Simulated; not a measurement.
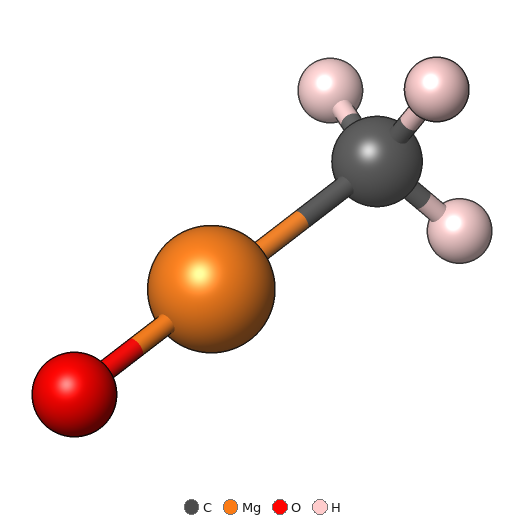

The species has charge −1 and is a spin singlet. Computed geometry: PBE0-D4/def2-TZVPD optimisation. No frequency run is at hand to confirm it as a minimum.

Give the structural formula.

SMILES: [CH3][Mg][O-]

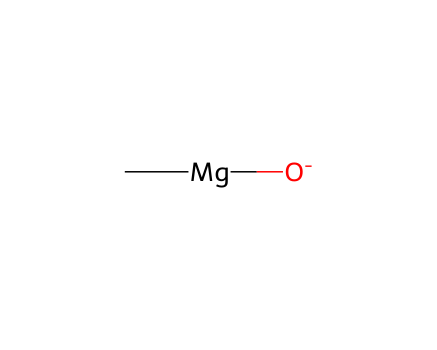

Timing: the PBE0-D4/def2-TZVPD relaxation behind this (6 atoms in its input) needed 14 s of wall time on 2 threads of Arm Neoverse V2. The host was shared, and the program was a development build.
